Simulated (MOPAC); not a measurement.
## Energy and gradient calculation, with input and output: BSi2H7S

- system: BSi2H7S
- method: PM3, closed shell (MOPAC 23.2.5)

The geometry: force field.

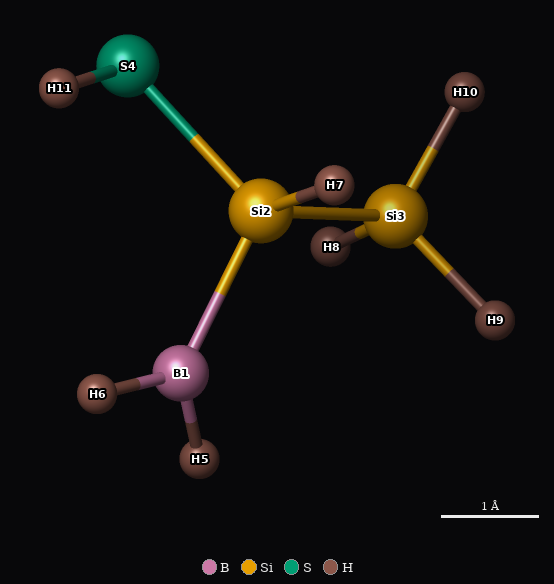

The structure as given in the input (ball-and-stick view, seen at a tilt; atoms are numbered from 1 in the order of the input).

The input (job.mop)
```
DISP BONDS GRADIENTS 1SCF PM3 AUX(PRECISION=6) T=10M THREADS=1
BH7SSi2 gradient

B     -0.360100 +1     1.512700 +1    -0.838900 +1
Si    -0.065800 +1    -0.323000 +1    -0.513300 +1
Si     1.002500 +1    -0.532100 +1     1.406000 +1
S     -1.849600 +1    -1.370400 +1    -0.398800 +1
H     -0.044500 +1     2.366700 +1    -0.095500 +1
H     -0.988600 +1     1.898500 +1    -1.828000 +1
H      0.778900 +1    -0.872200 +1    -1.600100 +1
H      0.254900 +1     0.039900 +1     2.500200 +1
H      2.313000 +1     0.213200 +1     1.382300 +1
H      1.298100 +1    -1.956100 +1     1.701800 +1
H     -2.273500 +1    -1.034200 +1    -1.695000 +1
```

Launch command:
```bash
mopac job.mop
```

Log
```
MOPAC v23.2.5
PM3 CALCULATION RESULTS

 *  PM3        - The PM3 Hamiltonian to be used
 *  1SCF       - DO 1 SCF AND THEN STOP
 *  THREADS=1  - MULTI-THREADING NOT USED
 *  AUX        - OUTPUT AUXILIARY INFORMATION
 *  GRADIENTS  - ALL GRADIENTS TO BE PRINTED
 *  DISP       - PRINT DISPERSION AND HYDROGEN BOND ENERGIES
 *  BONDS      - FINAL BOND-ORDER MATRIX TO BE PRINTED
DISP BONDS GRADIENTS 1SCF PM3 AUX(PRECISION=6) T=10M THREADS=1
 BH7SSi2 gradient

   ATOM   CHEMICAL          X               Y               Z
  NUMBER   SYMBOL      (ANGSTROMS)     (ANGSTROMS)     (ANGSTROMS)

     1       B         -0.36010000  *   1.51270000  *  -0.83890000  *
     2      Si         -0.06580000  *  -0.32300000  *  -0.51330000  *
     3      Si          1.00250000  *  -0.53210000  *   1.40600000  *
     4       S         -1.84960000  *  -1.37040000  *  -0.39880000  *
     5       H         -0.04450000  *   2.36670000  *  -0.09550000  *
     6       H         -0.98860000  *   1.89850000  *  -1.82800000  *
     7       H          0.77890000  *  -0.87220000  *  -1.60010000  *
     8       H          0.25490000  *   0.03990000  *   2.50020000  *
     9       H          2.31300000  *   0.21320000  *   1.38230000  *
    10       H          1.29810000  *  -1.95610000  *   1.70180000  *
    11       H         -2.27350000  *  -1.03420000  *  -1.69500000  *

          CARTESIAN COORDINATES

    NO.       ATOM           X           Y           Z

     1         B         -0.3601      1.5127     -0.8389
     2        Si         -0.0658     -0.3230     -0.5133
     3        Si          1.0025     -0.5321      1.4060
     4         S         -1.8496     -1.3704     -0.3988
     5         H         -0.0445      2.3667     -0.0955
     6         H         -0.9886      1.8985     -1.8280
     7         H          0.7789     -0.8722     -1.6001
     8         H          0.2549      0.0399      2.5002
     9         H          2.3130      0.2132      1.3823
    10         H          1.2981     -1.9561      1.7018
    11         H         -2.2735     -1.0342     -1.6950

           Empirical Formula: H7 B Si2 S  =    11 atoms

      MOLECULAR POINT GROUP   :   C1

      RHF CALCULATION, NO. OF DOUBLY OCCUPIED LEVELS = 12

 -------------------------------------------------------------------------------
 DISP BONDS GRADIENTS 1SCF PM3 AUX(PRECISION=6) T=10M THREADS=1
 BH7SSi2 gradient

     1SCF WAS SPECIFIED, SO BFGS WAS NOT USED
     SCF FIELD WAS ACHIEVED

                              PM3 CALCULATION

          FINAL HEAT OF FORMATION =         44.44605 KCAL/MOL =     185.96226 KJ/MOL

          TOTAL ENERGY            =     -12282.47732 KCAL/MOL = ELECTRONIC ENERGY + CORE-CORE REPULSION
          ENERGY OF ATOMS         =      12326.92337 KCAL/MOL
                              SUM =         44.44605 KCAL/MOL
          DISPERSION ENERGY       =          0.00000 KCAL/MOL
                              SUM =         44.44605 KCAL/MOL = FINAL HEAT OF FORMATION

          TOTAL ENERGY            =       -532.61863 EV
          ELECTRONIC ENERGY       =      -1623.06214 EV
          CORE-CORE REPULSION     =       1090.44351 EV
          COSMO AREA              =        151.97 SQUARE ANGSTROMS
          COSMO VOLUME            =        151.95 CUBIC ANGSTROMS

          GRADIENT NORM           =         93.33065          =       28.14025 PER ATOM
          IONIZATION POTENTIAL    =          9.291661 EV
          HOMO LUMO ENERGIES (EV) =         -9.292 -1.990
          NO. OF FILLED LEVELS    =         12
          MOLECULAR WEIGHT        =        106.0963         POINT GROUP:  C1

          MOLECULAR DIMENSIONS (Angstroms)

            Atom       Atom       Distance
            H    10    H     6     5.70495
            H    11    H     9     4.86356
            H     8    H     7     3.64215

          SCF CALCULATIONS        =          1

          WALL-CLOCK TIME         =      0.012 SECONDS
          COMPUTATION TIME        =      0.013 SECONDS

          LARGEST ATOMIC GRADIENTS

          Atom     Label                     Cartesian Gradients           Cartesian Coordinates       |Gradient|
                                           X          Y          Z        X          Y          Z

             2      Si                  -0.232    -46.997     29.006   -0.06580   -0.32300   -0.51330     55.228
             6       H                 -21.555     11.286    -33.206   -0.98860    1.89850   -1.82800     41.166
             3      Si                 -29.268      4.300    -22.707    1.00250   -0.53210    1.40600     37.292
             4       S                  27.536      5.075     18.168   -1.84960   -1.37040   -0.39880     33.377
             5       H                   4.049     13.211     16.021   -0.04450    2.36670   -0.09550     21.157
             1       B                  13.018      7.361     13.590   -0.36010    1.51270   -0.83890     20.207
            11       H                   0.650      7.459    -16.098   -2.27350   -1.03420   -1.69500     17.754
             8       H                   8.713     -4.080    -10.257    0.25490    0.03990    2.50020     14.063
             7       H                  -5.902     -2.494      4.345    0.77890   -0.87220   -1.60010      7.742
             9       H                   3.533      2.851      2.370    2.31300    0.21320    1.38230      5.122

       FINAL  POINT  AND  DERIVATIVES

   PARAMETER     ATOM    TYPE            VALUE        GRADIENT
      1          1  B    CARTESIAN X    -0.360100     13.018130  KCAL/ANGSTROM
      2          1  B    CARTESIAN Y     1.512700      7.360942  KCAL/ANGSTROM
      3          1  B    CARTESIAN Z    -0.838900     13.589507  KCAL/ANGSTROM
      4          2 Si    CARTESIAN X    -0.065800     -0.232234  KCAL/ANGSTROM
      5          2 Si    CARTESIAN Y    -0.323000    -46.997476  KCAL/ANGSTROM
      6          2 Si    CARTESIAN Z    -0.513300     29.006322  KCAL/ANGSTROM
      7          3 Si    CARTESIAN X     1.002500    -29.268103  KCAL/ANGSTROM
      8          3 Si    CARTESIAN Y    -0.532100      4.299983  KCAL/ANGSTROM
      9          3 Si    CARTESIAN Z     1.406000    -22.706870  KCAL/ANGSTROM
     10          4  S    CARTESIAN X    -1.849600     27.535680  KCAL/ANGSTROM
     11          4  S    CARTESIAN Y    -1.370400      5.074829  KCAL/ANGSTROM
     12          4  S    CARTESIAN Z    -0.398800     18.167756  KCAL/ANGSTROM
     13          5  H    CARTESIAN X    -0.044500      4.049460  KCAL/ANGSTROM
     14          5  H    CARTESIAN Y     2.366700     13.210940  KCAL/ANGSTROM
     15          5  H    CARTESIAN Z    -0.095500     16.021054  KCAL/ANGSTROM
     16          6  H    CARTESIAN X    -0.988600    -21.555406  KCAL/ANGSTROM
     17          6  H    CARTESIAN Y     1.898500     11.286082  KCAL/ANGSTROM
     18          6  H    CARTESIAN Z    -1.828000    -33.206252  KCAL/ANGSTROM
     19          7  H    CARTESIAN X     0.778900     -5.902468  KCAL/ANGSTROM
     20          7  H    CARTESIAN Y    -0.872200     -2.493894  KCAL/ANGSTROM
     21          7  H    CARTESIAN Z    -1.600100      4.345414  KCAL/ANGSTROM
     22          8  H    CARTESIAN X     0.254900      8.713382  KCAL/ANGSTROM
     23          8  H    CARTESIAN Y     0.039900     -4.079877  KCAL/ANGSTROM
     24          8  H    CARTESIAN Z     2.500200    -10.257362  KCAL/ANGSTROM
     25          9  H    CARTESIAN X     2.313000      3.532999  KCAL/ANGSTROM
     26          9  H    CARTESIAN Y     0.213200      2.851258  KCAL/ANGSTROM
     27          9  H    CARTESIAN Z     1.382300      2.370440  KCAL/ANGSTROM
     28         10  H    CARTESIAN X     1.298100     -0.541449  KCAL/ANGSTROM
     29         10  H    CARTESIAN Y    -1.956100      2.028160  KCAL/ANGSTROM
     30         10  H    CARTESIAN Z     1.701800     -1.232093  KCAL/ANGSTROM
     31         11  H    CARTESIAN X    -2.273500      0.650009  KCAL/ANGSTROM
     32         11  H    CARTESIAN Y    -1.034200      7.459053  KCAL/ANGSTROM
     33         11  H    CARTESIAN Z    -1.695000    -16.097916  KCAL/ANGSTROM

   ATOM   CHEMICAL          X               Y               Z
  NUMBER   SYMBOL      (ANGSTROMS)     (ANGSTROMS)     (ANGSTROMS)

     1       B         -0.36010000  *   1.51270000  *  -0.83890000  *
     2      Si         -0.06580000  *  -0.32300000  *  -0.51330000  *
     3      Si          1.00250000  *  -0.53210000  *   1.40600000  *
     4       S         -1.84960000  *  -1.37040000  *  -0.39880000  *
     5       H         -0.04450000  *   2.36670000  *  -0.09550000  *
     6       H         -0.98860000  *   1.89850000  *  -1.82800000  *
     7       H          0.77890000  *  -0.87220000  *  -1.60010000  *
     8       H          0.25490000  *   0.03990000  *   2.50020000  *
     9       H          2.31300000  *   0.21320000  *   1.38230000  *
    10       H          1.29810000  *  -1.95610000  *   1.70180000  *
    11       H         -2.27350000  *  -1.03420000  *  -1.69500000  *

                             CARTESIAN COORDINATES

   1    B       -0.360100000     1.512700000    -0.838900000
   2   Si       -0.065800000    -0.323000000    -0.513300000
   3   Si        1.002500000    -0.532100000     1.406000000
   4    S       -1.849600000    -1.370400000    -0.398800000
   5    H       -0.044500000     2.366700000    -0.095500000
   6    H       -0.988600000     1.898500000    -1.828000000
   7    H        0.778900000    -0.872200000    -1.600100000
   8    H        0.254900000     0.039900000     2.500200000
   9    H        2.313000000     0.213200000     1.382300000
  10    H        1.298100000    -1.956100000     1.701800000
  11    H       -2.273500000    -1.034200000    -1.695000000

           Empirical Formula: H7 B Si2 S  =    11 atoms

      MOLECULAR POINT GROUP   :   C1

                  EIGENVALUES
 -26.65713 -22.32347 -17.09870 -15.42878 -14.81117 -13.45529 -13.01563 -11.85125
 -11.31613 -10.94617  -9.85530  -9.29166  -1.99032  -1.50800   0.11950   0.54099
   1.04621   1.23893   1.55237   1.97471   2.17391   4.36979   4.88232

              NET ATOMIC CHARGES AND DIPOLE CONTRIBUTIONS

  ATOM NO.   TYPE          CHARGE      No. of ELECS.   s-Pop       p-Pop
    1          B          -0.213789        3.2138     1.12553     2.08826
    2         Si           0.381080        3.6189     0.90508     2.71384
    3         Si           0.313740        3.6863     0.94949     2.73677
    4          S          -0.139837        6.1398     1.90898     4.23085
    5          H           0.003440        0.9966     0.99656
    6          H          -0.008971        1.0090     1.00897
    7          H          -0.079660        1.0797     1.07966
    8          H          -0.105387        1.1054     1.10539
    9          H          -0.094064        1.0941     1.09406
   10          H          -0.101278        1.1013     1.10128
   11          H           0.044726        0.9553     0.95527
 DIPOLE           X         Y         Z       TOTAL
 POINT-CHG.     0.452    -1.122    -0.084     1.213
 HYBRID         0.303     1.517    -1.214     1.966
 SUM            0.755     0.395    -1.298     1.553

          ATOMIC ORBITAL ELECTRON POPULATIONS

     Atom    s        px        py        pz
    1  B   1.12553   0.29322   1.05274   0.74230
    2 Si   0.90508   0.89728   0.85262   0.96394
    3 Si   0.94949   0.91117   0.89414   0.93146
    4  S   1.90898   1.33636   1.68284   1.21165
    5  H   0.99656
    6  H   1.00897
    7  H   1.07966
    8  H   1.10539
    9  H   1.09406
   10  H   1.10128
   11  H   0.95527

          BONDING CONTRIBUTION OF EACH M.O.

  0.9261  1.8569  1.9537  1.9239  1.8590  2.0234  1.7496  1.7232  1.7797  1.7370
  1.9682  0.4944 -1.9337 -1.9681 -1.5860 -1.0899 -1.9969 -1.9249 -1.6358 -1.9365
 -1.9374 -1.9812 -2.0044

            (VALENCIES)   BOND ORDERS

     1  B     (3.060)     2 Si 1.004     5  H 0.987     6  H 0.982     4  S 0.046     7  H 0.026

     2 Si     (3.945)     1  B 1.004     4  S 1.002     3 Si 0.996     7  H 0.934

     3 Si     (3.966)     2 Si 0.996    10  H 0.977     8  H 0.977     9  H 0.973    11  H 0.021     6  H 0.013

     4  S     (2.063)     2 Si 1.002    11  H 0.971     1  B 0.046     7  H 0.019     9  H 0.013

     5  H     (1.000)     1  B 0.987

     6  H     (1.000)     1  B 0.982     3 Si 0.013

     7  H     (0.994)     2 Si 0.934     1  B 0.026     4  S 0.019

     8  H     (0.989)     3 Si 0.977

     9  H     (0.991)     3 Si 0.973     4  S 0.013

    10  H     (0.990)     3 Si 0.977

    11  H     (0.998)     4  S 0.971     3 Si 0.021

 *                    *
 * JOB ENDED NORMALLY *
 *                    *

 TOTAL JOB TIME:             0.02 SECONDS

 == MOPAC DONE ==
```

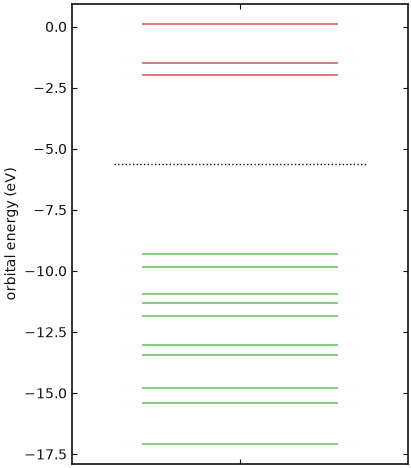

Orbital energies near the frontier; the dotted line parts filled from empty levels, and levels within 0.02 eV of each other stand side by side. Highest filled −9.29 eV, lowest empty −1.99 eV, 7.30 eV apart.

Summary

| quantity | value |
| --- | --- |
| outcome | converged |
| total energy | −19.573374 hartree |
| dispersion energy | 0.000000 hartree |
| heat of formation | 44.45 kcal/mol |
| basis functions | 23 |
| largest force | 2.395 eV/Å |
| HOMO | −9.29 eV |
| LUMO | −1.99 eV |
| dipole moment | 1.55 D |
| hardware | 1 thread of Arm Neoverse N1, 98 GiB of memory available, shared host |
| peak memory | 0.071 GiB |

Remarks

MOPAC's energies along a path are heats of formation.
